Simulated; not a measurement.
## Molecular dynamics of AlH3O (part 1 of 6)

The run: molecular dynamics of AlH3O. Method and program: RKS r2SCAN-D4/def2-SVP.

It belongs to a series of runs on one base structure; here: dynamics from the start. Figures and captions count atoms from 1; the log counts them from 0 in places.

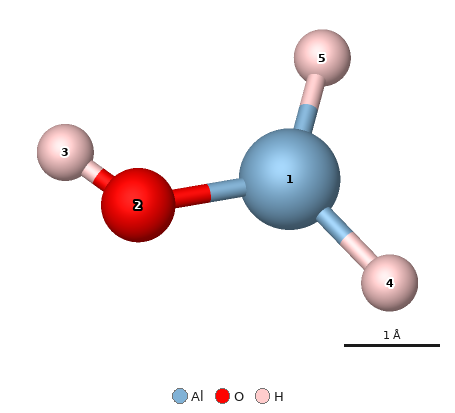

*The starting structure (ball-and-stick view, seen at a tilt; atoms are numbered from 1 in the order of the input). Sticks mark near contacts.*

Bond lengths as drawn: Al–H 1.58 to 1.59 Å, Al–O 1.70 Å and H–O 0.96 Å.

## Summary

| quantity | value |
| --- | --- |
| outcome | finished |
| mean temperature over the second half | 1038 K |
| trajectory | 250 steps, 125 fs |
| ensemble | nvt_nose_hoover |
| temperature in the input | 2000.0 K |
| time step | 0.5 fs |
| potential energy (last step) | −8687.9599 eV |
| mean-field energy (last step) | −8687.9494 eV |
| largest force (length of the vector) (last step) | 2.389 eV/Å |
| hardware | 1 thread of Arm Neoverse V2, 24 GiB of memory available, shared host |
| wall time | 5.6 min |
| peak memory | 0.095 GiB |

## Remarks

So short a trajectory is not equilibrated. The temperature stays far from the 2000 K of the thermostat over the second half: the run isn't equilibrated.

## Input file
```yaml
crystal:
  periodic: [false, false, false]
  atoms:
    - { symbol: Al, position_ang: [-0.03709, -0.023986, -0.032579] }
    - { symbol: O, position_ang: [-0.04819, -0.12466, 1.66936] }
    - { symbol: H, position_ang: [-0.821205, -0.173438, 2.238254] }
    - { symbol: H, position_ang: [1.397411, 0.047052, -0.690756] }
    - { symbol: H, position_ang: [-1.400427, -0.006367, -0.847179] }
basis:
  gaussian: { orbitals: def2-SVP }
hamiltonian:
  xc: r2scan
  dispersion: d4
md:
  timestep: 0.5
  n_steps: 250
  ensemble: nvt_nose_hoover
  temperature: 2000.0
  initial_velocities: maxwell_boltzmann
  seed: 7308
  nose_hoover: { tau: 300.0, chain_length: 3 }
```

Run as:
```bash
dft run input.yaml --threads 1 --pin off --max-ram 2048MiB --backend cpu --events-out ev --progress --plain --runs-dir out
```

## Output
```
Engine: dft, aarch64-unknown-linux-gnu
Functional definition: r2SCAN
  parameter k0 = 0.174
  parameter k1 = 0.065
  parameter a1 = 4.9479
  exchange = r2scan_x(k0 = k0, k1 = k1, a1 = a1)
  correlation = r2scan_c
510 factors; their error is unknown
mean field evaluation 1: about -8682.7131 eV, gradient 5.5e1 eV
mean field evaluation 2: about -8644.7284 eV, gradient 1.4e2 eV
mean field evaluation 4: about -8688.1395 eV, gradient 2.3e0 eV
mean field evaluation 8: about -8688.1373 eV, gradient 1.0e-2 eV
mean field -8688.13730487 eV, -319.2831569229 hartree, gradient 6.6e-5 eV, S^2 0.000000; 0 other end points of the search recorded, 0 dependent functions left out
the calculation of the forces begins
reference -8688.13731513 eV, -319.2831573000 hartree; 12, 12 occupied and 35, 35 virtual orbitals, 510 factors
md step     0: t =     0.00 fs  T =  2000.0 K  F+E_penalty+E_count = -8688.14785228 eV  E_kin = 0.775560 eV  conserved = -8687.37229229 eV  (22 SCF iters)
these checks for a lower state are left out or cut short: starts, cluster_reference, orbital_swaps, neighbouring_geometries, increment
510 factors; their error is unknown
mean field evaluation 16: about -8688.1142 eV, gradient 5.1e-2 eV
mean field -8688.11421561 eV, -319.2823084085 hartree, gradient 9.8e-6 eV, S^2 0.000000; 0 other end points of the search recorded, 0 dependent functions left out
the calculation of the forces begins
reference -8688.11422589 eV, -319.2823087860 hartree; 12, 12 occupied and 35, 35 virtual orbitals, 510 factors
md step     1: t =     0.50 fs  T =  1940.7 K  F+E_penalty+E_count = -8688.12477676 eV  E_kin = 0.752574 eV  conserved = -8687.37220282 eV  (26 SCF iters, 3 dispersion substeps)
[... from here on the SCF iterations and repeated set-up lines of each step are left out, up to the last step ...]
md step     2: t =     1.00 fs  T =  1773.9 K  F+E_penalty+E_count = -8688.05937008 eV  E_kin = 0.687900 eV  conserved = -8687.37146987 eV  (26 SCF iters, 3 dispersion substeps)
md step     3: t =     1.50 fs  T =  1531.9 K  F+E_penalty+E_count = -8687.96432220 eV  E_kin = 0.594033 eV  conserved = -8687.37029032 eV  (26 SCF iters, 3 dispersion substeps)
md step     4: t =     2.00 fs  T =  1264.8 K  F+E_penalty+E_count = -8687.85932001 eV  E_kin = 0.490449 eV  conserved = -8687.36887283 eV  (25 SCF iters, 3 dispersion substeps)
md step     5: t =     2.50 fs  T =  1030.7 K  F+E_penalty+E_count = -8687.76723931 eV  E_kin = 0.399682 eV  conserved = -8687.36756088 eV  (25 SCF iters, 3 dispersion substeps)
md step     6: t =     3.00 fs  T =   881.7 K  F+E_penalty+E_count = -8687.70868535 eV  E_kin = 0.341903 eV  conserved = -8687.36678820 eV  (26 SCF iters, 3 dispersion substeps)
md step     7: t =     3.50 fs  T =   847.2 K  F+E_penalty+E_count = -8687.69542497 eV  E_kin = 0.328531 eV  conserved = -8687.36690375 eV  (26 SCF iters, 3 dispersion substeps)
md step     8: t =     4.00 fs  T =   921.9 K  F+E_penalty+E_count = -8687.72541512 eV  E_kin = 0.357512 eV  conserved = -8687.36791769 eV  (25 SCF iters, 3 dispersion substeps)
md step     9: t =     4.50 fs  T =  1066.5 K  F+E_penalty+E_count = -8687.78295381 eV  E_kin = 0.413584 eV  conserved = -8687.36939040 eV  (26 SCF iters, 3 dispersion substeps)
md step    10: t =     5.00 fs  T =  1224.4 K  F+E_penalty+E_count = -8687.84539660 eV  E_kin = 0.474804 eV  conserved = -8687.37062108 eV  (26 SCF iters, 3 dispersion substeps)
md step    11: t =     5.50 fs  T =  1347.6 K  F+E_penalty+E_count = -8687.89359432 eV  E_kin = 0.522582 eV  conserved = -8687.37105129 eV  (25 SCF iters, 3 dispersion substeps)
md step    12: t =     6.00 fs  T =  1416.7 K  F+E_penalty+E_count = -8687.92000589 eV  E_kin = 0.549378 eV  conserved = -8687.37067958 eV  (25 SCF iters, 3 dispersion substeps)
md step    13: t =     6.50 fs  T =  1440.4 K  F+E_penalty+E_count = -8687.92860804 eV  E_kin = 0.558568 eV  conserved = -8687.37010434 eV  (26 SCF iters, 3 dispersion substeps)
md step    14: t =     7.00 fs  T =  1435.2 K  F+E_penalty+E_count = -8687.92640447 eV  E_kin = 0.556541 eV  conserved = -8687.36994261 eV  (25 SCF iters, 3 dispersion substeps)
md step    15: t =     7.50 fs  T =  1403.7 K  F+E_penalty+E_count = -8687.91451205 eV  E_kin = 0.544335 eV  conserved = -8687.37027173 eV  (26 SCF iters, 3 dispersion substeps)
md step    16: t =     8.00 fs  T =  1332.4 K  F+E_penalty+E_count = -8687.88718284 eV  E_kin = 0.516691 eV  conserved = -8687.37060196 eV  (26 SCF iters, 3 dispersion substeps)
md step    17: t =     8.50 fs  T =  1207.4 K  F+E_penalty+E_count = -8687.83858404 eV  E_kin = 0.468190 eV  conserved = -8687.37051908 eV  (24 SCF iters, 3 dispersion substeps)
md step    18: t =     9.00 fs  T =  1029.8 K  F+E_penalty+E_count = -8687.76914955 eV  E_kin = 0.399323 eV  conserved = -8687.36996600 eV  (26 SCF iters, 3 dispersion substeps)
md step    19: t =     9.50 fs  T =   819.1 K  F+E_penalty+E_count = -8687.68664285 eV  E_kin = 0.317618 eV  conserved = -8687.36917695 eV  (27 SCF iters, 3 dispersion substeps)
md step    20: t =    10.00 fs  T =   605.1 K  F+E_penalty+E_count = -8687.60287711 eV  E_kin = 0.234627 eV  conserved = -8687.36841301 eV  (27 SCF iters, 3 dispersion substeps)
md step    21: t =    10.50 fs  T =   417.6 K  F+E_penalty+E_count = -8687.52962859 eV  E_kin = 0.161949 eV  conserved = -8687.36785113 eV  (27 SCF iters, 3 dispersion substeps)
md step    22: t =    11.00 fs  T =   279.3 K  F+E_penalty+E_count = -8687.47570632 eV  E_kin = 0.108310 eV  conserved = -8687.36757453 eV  (27 SCF iters, 3 dispersion substeps)
md step    23: t =    11.50 fs  T =   201.3 K  F+E_penalty+E_count = -8687.44547226 eV  E_kin = 0.078053 eV  conserved = -8687.36760232 eV  (27 SCF iters, 3 dispersion substeps)
md step    24: t =    12.00 fs  T =   182.4 K  F+E_penalty+E_count = -8687.43846204 eV  E_kin = 0.070741 eV  conserved = -8687.36790787 eV  (27 SCF iters, 3 dispersion substeps)
md step    25: t =    12.50 fs  T =   210.5 K  F+E_penalty+E_count = -8687.44984812 eV  E_kin = 0.081630 eV  conserved = -8687.36840939 eV  (27 SCF iters, 3 dispersion substeps)
md step    26: t =    13.00 fs  T =   265.9 K  F+E_penalty+E_count = -8687.47187152 eV  E_kin = 0.103126 eV  conserved = -8687.36894297 eV  (27 SCF iters, 3 dispersion substeps)
md step    27: t =    13.50 fs  T =   328.8 K  F+E_penalty+E_count = -8687.49656481 eV  E_kin = 0.127509 eV  conserved = -8687.36926207 eV  (27 SCF iters, 3 dispersion substeps)
md step    28: t =    14.00 fs  T =   388.6 K  F+E_penalty+E_count = -8687.51959717 eV  E_kin = 0.150678 eV  conserved = -8687.36913574 eV  (27 SCF iters, 3 dispersion substeps)
md step    29: t =    14.50 fs  T =   451.9 K  F+E_penalty+E_count = -8687.54356728 eV  E_kin = 0.175225 eV  conserved = -8687.36857247 eV  (27 SCF iters, 3 dispersion substeps)
md step    30: t =    15.00 fs  T =   540.8 K  F+E_penalty+E_count = -8687.57745627 eV  E_kin = 0.209714 eV  conserved = -8687.36798891 eV  (27 SCF iters, 3 dispersion substeps)
md step    31: t =    15.50 fs  T =   676.7 K  F+E_penalty+E_count = -8687.63015143 eV  E_kin = 0.262424 eV  conserved = -8687.36799521 eV  (27 SCF iters, 3 dispersion substeps)
md step    32: t =    16.00 fs  T =   858.7 K  F+E_penalty+E_count = -8687.70151893 eV  E_kin = 0.332979 eV  conserved = -8687.36883554 eV  (27 SCF iters, 3 dispersion substeps)
md step    33: t =    16.50 fs  T =  1055.2 K  F+E_penalty+E_count = -8687.77898529 eV  E_kin = 0.409203 eV  conserved = -8687.37011309 eV  (26 SCF iters, 3 dispersion substeps)
md step    34: t =    17.00 fs  T =  1218.3 K  F+E_penalty+E_count = -8687.84328349 eV  E_kin = 0.472450 eV  conserved = -8687.37120863 eV  (26 SCF iters, 3 dispersion substeps)
md step    35: t =    17.50 fs  T =  1306.0 K  F+E_penalty+E_count = -8687.87778187 eV  E_kin = 0.506448 eV  conserved = -8687.37175873 eV  (24 SCF iters, 3 dispersion substeps)
md step    36: t =    18.00 fs  T =  1297.3 K  F+E_penalty+E_count = -8687.87432954 eV  E_kin = 0.503054 eV  conserved = -8687.37175205 eV  (25 SCF iters, 3 dispersion substeps)
md step    37: t =    18.50 fs  T =  1194.4 K  F+E_penalty+E_count = -8687.83391533 eV  E_kin = 0.463148 eV  conserved = -8687.37129433 eV  (25 SCF iters, 3 dispersion substeps)
md step    38: t =    19.00 fs  T =  1019.0 K  F+E_penalty+E_count = -8687.76505010 eV  E_kin = 0.395141 eV  conserved = -8687.37048229 eV  (25 SCF iters, 3 dispersion substeps)
md step    39: t =    19.50 fs  T =   807.9 K  F+E_penalty+E_count = -8687.68207131 eV  E_kin = 0.313303 eV  conserved = -8687.36938080 eV  (26 SCF iters, 3 dispersion substeps)
md step    40: t =    20.00 fs  T =   608.5 K  F+E_penalty+E_count = -8687.60349862 eV  E_kin = 0.235967 eV  conserved = -8687.36817511 eV  (26 SCF iters, 3 dispersion substeps)
md step    41: t =    20.50 fs  T =   470.1 K  F+E_penalty+E_count = -8687.54885832 eV  E_kin = 0.182315 eV  conserved = -8687.36721159 eV  (26 SCF iters, 3 dispersion substeps)
md step    42: t =    21.00 fs  T =   430.8 K  F+E_penalty+E_count = -8687.53327658 eV  E_kin = 0.167063 eV  conserved = -8687.36690313 eV  (26 SCF iters, 3 dispersion substeps)
md step    43: t =    21.50 fs  T =   502.1 K  F+E_penalty+E_count = -8687.56146766 eV  E_kin = 0.194714 eV  conserved = -8687.36746557 eV  (26 SCF iters, 3 dispersion substeps)
md step    44: t =    22.00 fs  T =   662.6 K  F+E_penalty+E_count = -8687.62488488 eV  E_kin = 0.256956 eV  conserved = -8687.36867065 eV  (25 SCF iters, 3 dispersion substeps)
md step    45: t =    22.50 fs  T =   867.1 K  F+E_penalty+E_count = -8687.70536789 eV  E_kin = 0.336254 eV  conserved = -8687.36989547 eV  (26 SCF iters, 3 dispersion substeps)
md step    46: t =    23.00 fs  T =  1069.2 K  F+E_penalty+E_count = -8687.78431227 eV  E_kin = 0.414604 eV  conserved = -8687.37054128 eV  (26 SCF iters, 3 dispersion substeps)
md step    47: t =    23.50 fs  T =  1242.1 K  F+E_penalty+E_count = -8687.85126519 eV  E_kin = 0.481649 eV  conserved = -8687.37051096 eV  (26 SCF iters, 3 dispersion substeps)
md step    48: t =    24.00 fs  T =  1381.7 K  F+E_penalty+E_count = -8687.90513023 eV  E_kin = 0.535788 eV  conserved = -8687.37030926 eV  (26 SCF iters, 3 dispersion substeps)
md step    49: t =    24.50 fs  T =  1489.6 K  F+E_penalty+E_count = -8687.94705873 eV  E_kin = 0.577641 eV  conserved = -8687.37046492 eV  (26 SCF iters, 3 dispersion substeps)
md step    50: t =    25.00 fs  T =  1555.7 K  F+E_penalty+E_count = -8687.97309920 eV  E_kin = 0.603285 eV  conserved = -8687.37094718 eV  (26 SCF iters, 3 dispersion substeps)
md step    51: t =    25.50 fs  T =  1559.5 K  F+E_penalty+E_count = -8687.97478193 eV  E_kin = 0.604742 eV  conserved = -8687.37126081 eV  (25 SCF iters, 3 dispersion substeps)
md step    52: t =    26.00 fs  T =  1486.6 K  F+E_penalty+E_count = -8687.94621063 eV  E_kin = 0.576471 eV  conserved = -8687.37104739 eV  (25 SCF iters, 3 dispersion substeps)
md step    53: t =    26.50 fs  T =  1342.7 K  F+E_penalty+E_count = -8687.88960774 eV  E_kin = 0.520659 eV  conserved = -8687.37033885 eV  (25 SCF iters, 3 dispersion substeps)
md step    54: t =    27.00 fs  T =  1153.1 K  F+E_penalty+E_count = -8687.81510651 eV  E_kin = 0.447156 eV  conserved = -8687.36941340 eV  (24 SCF iters, 3 dispersion substeps)
md step    55: t =    27.50 fs  T =   953.2 K  F+E_penalty+E_count = -8687.73667955 eV  E_kin = 0.369650 eV  conserved = -8687.36855453 eV  (26 SCF iters, 3 dispersion substeps)
md step    56: t =    28.00 fs  T =   777.0 K  F+E_penalty+E_count = -8687.66766201 eV  E_kin = 0.301298 eV  conserved = -8687.36794106 eV  (26 SCF iters, 3 dispersion substeps)
md step    57: t =    28.50 fs  T =   649.0 K  F+E_penalty+E_count = -8687.61771613 eV  E_kin = 0.251683 eV  conserved = -8687.36765507 eV  (26 SCF iters, 3 dispersion substeps)
md step    58: t =    29.00 fs  T =   581.0 K  F+E_penalty+E_count = -8687.59134607 eV  E_kin = 0.225294 eV  conserved = -8687.36771225 eV  (26 SCF iters, 3 dispersion substeps)
md step    59: t =    29.50 fs  T =   570.4 K  F+E_penalty+E_count = -8687.58758266 eV  E_kin = 0.221207 eV  conserved = -8687.36807306 eV  (26 SCF iters, 3 dispersion substeps)
md step    60: t =    30.00 fs  T =   602.9 K  F+E_penalty+E_count = -8687.60067924 eV  E_kin = 0.233794 eV  conserved = -8687.36862180 eV  (26 SCF iters, 3 dispersion substeps)
md step    61: t =    30.50 fs  T =   656.9 K  F+E_penalty+E_count = -8687.62209530 eV  E_kin = 0.254741 eV  conserved = -8687.36913371 eV  (26 SCF iters, 3 dispersion substeps)
md step    62: t =    31.00 fs  T =   713.4 K  F+E_penalty+E_count = -8687.64412909 eV  E_kin = 0.276655 eV  conserved = -8687.36930159 eV  (26 SCF iters, 3 dispersion substeps)
md step    63: t =    31.50 fs  T =   767.3 K  F+E_penalty+E_count = -8687.66457959 eV  E_kin = 0.297547 eV  conserved = -8687.36891165 eV  (26 SCF iters, 3 dispersion substeps)
md step    64: t =    32.00 fs  T =   834.1 K  F+E_penalty+E_count = -8687.68963389 eV  E_kin = 0.323430 eV  conserved = -8687.36814140 eV  (26 SCF iters, 3 dispersion substeps)
md step    65: t =    32.50 fs  T =   941.7 K  F+E_penalty+E_count = -8687.73081509 eV  E_kin = 0.365184 eV  conserved = -8687.36763307 eV  (26 SCF iters, 3 dispersion substeps)
md step    66: t =    33.00 fs  T =  1107.7 K  F+E_penalty+E_count = -8687.79546475 eV  E_kin = 0.429548 eV  conserved = -8687.36799549 eV  (26 SCF iters, 3 dispersion substeps)
md step    67: t =    33.50 fs  T =  1318.0 K  F+E_penalty+E_count = -8687.87807640 eV  E_kin = 0.511086 eV  conserved = -8687.36916108 eV  (25 SCF iters, 3 dispersion substeps)
md step    68: t =    34.00 fs  T =  1529.6 K  F+E_penalty+E_count = -8687.96131798 eV  E_kin = 0.593137 eV  conserved = -8687.37046013 eV  (25 SCF iters, 3 dispersion substeps)
md step    69: t =    34.50 fs  T =  1693.8 K  F+E_penalty+E_count = -8688.02572087 eV  E_kin = 0.656823 eV  conserved = -8687.37130017 eV  (26 SCF iters, 3 dispersion substeps)
md step    70: t =    35.00 fs  T =  1778.3 K  F+E_penalty+E_count = -8688.05861609 eV  E_kin = 0.689583 eV  conserved = -8687.37156974 eV  (26 SCF iters, 3 dispersion substeps)
md step    71: t =    35.50 fs  T =  1773.3 K  F+E_penalty+E_count = -8688.05641513 eV  E_kin = 0.687651 eV  conserved = -8687.37143764 eV  (27 SCF iters, 3 dispersion substeps)
md step    72: t =    36.00 fs  T =  1686.4 K  F+E_penalty+E_count = -8688.02225403 eV  E_kin = 0.653958 eV  conserved = -8687.37110416 eV  (26 SCF iters, 3 dispersion substeps)
md step    73: t =    36.50 fs  T =  1535.4 K  F+E_penalty+E_count = -8687.96307883 eV  E_kin = 0.595409 eV  conserved = -8687.37060371 eV  (24 SCF iters, 3 dispersion substeps)
md step    74: t =    37.00 fs  T =  1345.2 K  F+E_penalty+E_count = -8687.88851086 eV  E_kin = 0.521624 eV  conserved = -8687.36993325 eV  (26 SCF iters, 3 dispersion substeps)
md step    75: t =    37.50 fs  T =  1146.7 K  F+E_penalty+E_count = -8687.81064767 eV  E_kin = 0.444683 eV  conserved = -8687.36910947 eV  (26 SCF iters, 3 dispersion substeps)
md step    76: t =    38.00 fs  T =   975.3 K  F+E_penalty+E_count = -8687.74328361 eV  E_kin = 0.378188 eV  conserved = -8687.36832556 eV  (26 SCF iters, 3 dispersion substeps)
md step    77: t =    38.50 fs  T =   862.4 K  F+E_penalty+E_count = -8687.69897441 eV  E_kin = 0.334412 eV  conserved = -8687.36786752 eV  (25 SCF iters, 3 dispersion substeps)
md step    78: t =    39.00 fs  T =   826.1 K  F+E_penalty+E_count = -8687.68490516 eV  E_kin = 0.320354 eV  conserved = -8687.36792615 eV  (25 SCF iters, 3 dispersion substeps)
md step    79: t =    39.50 fs  T =   865.2 K  F+E_penalty+E_count = -8687.70044429 eV  E_kin = 0.335525 eV  conserved = -8687.36836454 eV  (26 SCF iters, 3 dispersion substeps)
md step    80: t =    40.00 fs  T =   964.5 K  F+E_penalty+E_count = -8687.73928071 eV  E_kin = 0.373997 eV  conserved = -8687.36880715 eV  (26 SCF iters, 3 dispersion substeps)
md step    81: t =    40.50 fs  T =  1106.6 K  F+E_penalty+E_count = -8687.79458725 eV  E_kin = 0.429120 eV  conserved = -8687.36907955 eV  (26 SCF iters, 3 dispersion substeps)
md step    82: t =    41.00 fs  T =  1277.4 K  F+E_penalty+E_count = -8687.86110885 eV  E_kin = 0.495346 eV  conserved = -8687.36947969 eV  (25 SCF iters, 3 dispersion substeps)
md step    83: t =    41.50 fs  T =  1455.8 K  F+E_penalty+E_count = -8687.93100995 eV  E_kin = 0.564528 eV  conserved = -8687.37031859 eV  (26 SCF iters, 3 dispersion substeps)
md step    84: t =    42.00 fs  T =  1605.0 K  F+E_penalty+E_count = -8687.98979440 eV  E_kin = 0.622402 eV  conserved = -8687.37136495 eV  (26 SCF iters, 3 dispersion substeps)
md step    85: t =    42.50 fs  T =  1681.8 K  F+E_penalty+E_count = -8688.02001212 eV  E_kin = 0.652156 eV  conserved = -8687.37197423 eV  (26 SCF iters, 3 dispersion substeps)
md step    86: t =    43.00 fs  T =  1658.3 K  F+E_penalty+E_count = -8688.01058210 eV  E_kin = 0.643051 eV  conserved = -8687.37179837 eV  (26 SCF iters, 3 dispersion substeps)
md step    87: t =    43.50 fs  T =  1536.7 K  F+E_penalty+E_count = -8687.96244087 eV  E_kin = 0.595882 eV  conserved = -8687.37096952 eV  (26 SCF iters, 3 dispersion substeps)
md step    88: t =    44.00 fs  T =  1345.0 K  F+E_penalty+E_count = -8687.88692023 eV  E_kin = 0.521572 eV  conserved = -8687.36988902 eV  (26 SCF iters, 3 dispersion substeps)
md step    89: t =    44.50 fs  T =  1123.6 K  F+E_penalty+E_count = -8687.79994619 eV  E_kin = 0.435696 eV  conserved = -8687.36890317 eV  (26 SCF iters, 3 dispersion substeps)
md step    90: t =    45.00 fs  T =   910.4 K  F+E_penalty+E_count = -8687.71650789 eV  E_kin = 0.353036 eV  conserved = -8687.36821837 eV  (26 SCF iters, 3 dispersion substeps)
md step    91: t =    45.50 fs  T =   732.6 K  F+E_penalty+E_count = -8687.64716640 eV  E_kin = 0.284072 eV  conserved = -8687.36791729 eV  (27 SCF iters, 3 dispersion substeps)
md step    92: t =    46.00 fs  T =   601.9 K  F+E_penalty+E_count = -8687.59653363 eV  E_kin = 0.233421 eV  conserved = -8687.36799880 eV  (25 SCF iters, 3 dispersion substeps)
md step    93: t =    46.50 fs  T =   515.1 K  F+E_penalty+E_count = -8687.56321010 eV  E_kin = 0.199758 eV  conserved = -8687.36839242 eV  (27 SCF iters, 3 dispersion substeps)
md step    94: t =    47.00 fs  T =   456.6 K  F+E_penalty+E_count = -8687.54100602 eV  E_kin = 0.177063 eV  conserved = -8687.36893023 eV  (27 SCF iters, 3 dispersion substeps)
md step    95: t =    47.50 fs  T =   406.1 K  F+E_penalty+E_count = -8687.52177376 eV  E_kin = 0.157481 eV  conserved = -8687.36932332 eV  (27 SCF iters, 3 dispersion substeps)
md step    96: t =    48.00 fs  T =   350.3 K  F+E_penalty+E_count = -8687.49999939 eV  E_kin = 0.135833 eV  conserved = -8687.36923500 eV  (27 SCF iters, 3 dispersion substeps)
md step    97: t =    48.50 fs  T =   294.8 K  F+E_penalty+E_count = -8687.47777081 eV  E_kin = 0.114337 eV  conserved = -8687.36853609 eV  (27 SCF iters, 3 dispersion substeps)
md step    98: t =    49.00 fs  T =   267.6 K  F+E_penalty+E_count = -8687.46623397 eV  E_kin = 0.103763 eV  conserved = -8687.36760230 eV  (27 SCF iters, 3 dispersion substeps)
md step    99: t =    49.50 fs  T =   303.1 K  F+E_penalty+E_count = -8687.47957405 eV  E_kin = 0.117541 eV  conserved = -8687.36719488 eV  (27 SCF iters, 3 dispersion substeps)
md step   100: t =    50.00 fs  T =   415.9 K  F+E_penalty+E_count = -8687.52382244 eV  E_kin = 0.161267 eV  conserved = -8687.36775648 eV  (27 SCF iters, 3 dispersion substeps)
md step   101: t =    50.50 fs  T =   585.0 K  F+E_penalty+E_count = -8687.59052165 eV  E_kin = 0.226860 eV  conserved = -8687.36891796 eV  (27 SCF iters, 3 dispersion substeps)
md step   102: t =    51.00 fs  T =   766.9 K  F+E_penalty+E_count = -8687.66198522 eV  E_kin = 0.297392 eV  conserved = -8687.36992511 eV  (27 SCF iters, 3 dispersion substeps)
md step   103: t =    51.50 fs  T =   921.7 K  F+E_penalty+E_count = -8687.72236288 eV  E_kin = 0.357424 eV  conserved = -8687.37036599 eV  (26 SCF iters, 3 dispersion substeps)
```
